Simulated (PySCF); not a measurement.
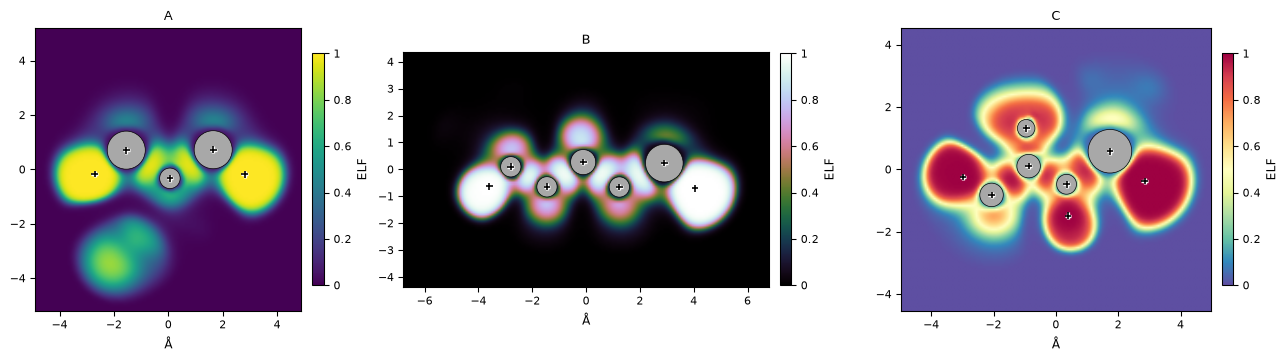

The electron localisation function of 3 systems, each on a plane through atoms (crosses mark nuclei in the plane; grey discs cover the cores).

Computed with PBE0/pcSseg-1, SCF density, gas phase, non-relativistic in PySCF 2.14.0.

System 1: C₃H₉NSi₂ (SMILES N#CCC([SiH3])[SiH3]), the plane of atoms C4, Si5 and H12. Geometry: GFN2-xTB.

```xyz
15

N     3.2334    0.4552   -0.8790
C     2.1472    0.1104   -0.9786
C     0.7867   -0.3485   -1.0620
C     0.0864   -0.2579    0.3042
Si   -1.5567   -1.2274    0.2630
Si   -0.1099    1.5613    0.8532
H     0.8104   -1.3830   -1.4237
H     0.2585    0.2561   -1.8050
H     0.7329   -0.7519    1.0383
H    -2.4563   -0.6132   -0.7152
H    -2.1551   -1.2226    1.5949
H    -1.2729   -2.6039   -0.1582
H    -0.9736    2.2368   -0.1202
H    -0.7302    1.5792    2.1771
H     1.1949    2.2175    0.8893
```

System 2: C₄H₁₈BNSi₂, the plane of atoms C3, Si2 and H13. Geometry: GFN2-xTB.

```yaml
atoms:
  - { symbol: C, position_ang: [-3.6518, -0.6517, 0.3890] }
  - { symbol: Si, position_ang: [-2.5278, 0.3209, 1.5683] }
  - { symbol: C, position_ang: [-1.1357, 1.2014, 0.6367] }
  - { symbol: B, position_ang: [-0.0720, 0.2685, -0.1879] }
  - { symbol: N, position_ang: [0.6495, -0.6589, 0.9556] }
  - { symbol: C, position_ang: [1.0999, 1.1721, -0.8701] }
  - { symbol: C, position_ang: [2.0667, 0.4422, -1.8196] }
  - { symbol: Si, position_ang: [3.3581, -0.6891, -1.0242] }
  - { symbol: H, position_ang: [-3.0806, -1.3708, -0.1890] }
  - { symbol: H, position_ang: [-4.1391, 0.0150, -0.3150] }
  - { symbol: H, position_ang: [-4.4268, -1.1929, 0.9234] }
  - { symbol: H, position_ang: [-1.9631, -0.6573, 2.5484] }
  - { symbol: H, position_ang: [-3.3484, 1.2456, 2.3678] }
  - { symbol: H, position_ang: [-1.6048, 1.8931, -0.0657] }
  - { symbol: H, position_ang: [-0.5976, 1.8416, 1.3427] }
  - { symbol: H, position_ang: [-0.5881, -0.4864, -0.9528] }
  - { symbol: H, position_ang: [1.2149, -1.3776, 0.5163] }
  - { symbol: H, position_ang: [1.2430, -0.0612, 1.5206] }
  - { symbol: H, position_ang: [-0.0732, -1.0725, 1.5370] }
  - { symbol: H, position_ang: [0.6216, 1.9639, -1.4530] }
  - { symbol: H, position_ang: [1.6903, 1.6913, -0.1064] }
  - { symbol: H, position_ang: [1.4789, -0.1243, -2.5451] }
  - { symbol: H, position_ang: [2.6171, 1.1907, -2.4000] }
  - { symbol: H, position_ang: [2.8089, -2.0229, -0.6940] }
  - { symbol: H, position_ang: [4.4971, -0.9030, -1.9170] }
  - { symbol: H, position_ang: [3.8421, -0.1254, 0.2471] }
```

System 3: C₅H₁₂N₂OSi₂ (SMILES CC(=O)N[SiH2]C[SiH2]CC#N), the plane of atoms C1, C2 and N4. Geometry: GFN2-xTB.

```xyz
22

C     2.1827    1.9253    0.1252
C     1.6969    0.5208   -0.1194
O     1.9667   -0.4287    0.5929
N     0.9203    0.3315   -1.2060
Si    0.4270   -1.3136   -1.5564
C    -0.6063   -2.1007   -0.1651
Si   -2.0851   -1.1127    0.4869
C    -1.4523    0.4583    1.4057
C    -1.3083    1.5540    0.5122
N    -1.1934    2.4226   -0.2272
H     2.8391    2.2263   -0.6892
H     2.7304    1.9700    1.0623
H     1.3353    2.6075    0.1562
H     0.6411    1.1386   -1.7393
H     1.6412   -2.0857   -1.8124
H    -0.3844   -1.1328   -2.7639
H     0.0621   -2.3154    0.6687
H    -0.9673   -3.0633   -0.5244
H    -3.0021   -0.6941   -0.5791
H    -2.8253   -1.8849    1.4976
H    -2.1473    0.7447    2.1954
H    -0.4814    0.2518    1.8594
```

### Match each panel to its system.

Panel A is system 1, C₃H₉NSi₂: the plane holds C, Si and H. C–Si (1.91 Å): the ELF peaks at about 0.95 between the atoms (a covalent bond). Panel B is system 2, C₄H₁₈BNSi₂: the plane holds Si, C, B and H. C–C (1.54 Å): the ELF peaks at about 0.95 between the atoms: a covalent bond. Panel C is system 3, C₅H₁₂N₂OSi₂: the plane holds C, O, N, Si and H. C–O (1.22 Å): the ELF peaks at about 0.85 between the atoms: a multiple bond.

Timing: 3 timed runs behind this (PBE0/pcSseg-1 NMR shielding; inputs of 15 to 26 atoms) needed 20 to 58 s of wall time each, on one thread of Intel Xeon 6975P-C. The hosts were shared with other jobs, which can slow a run.
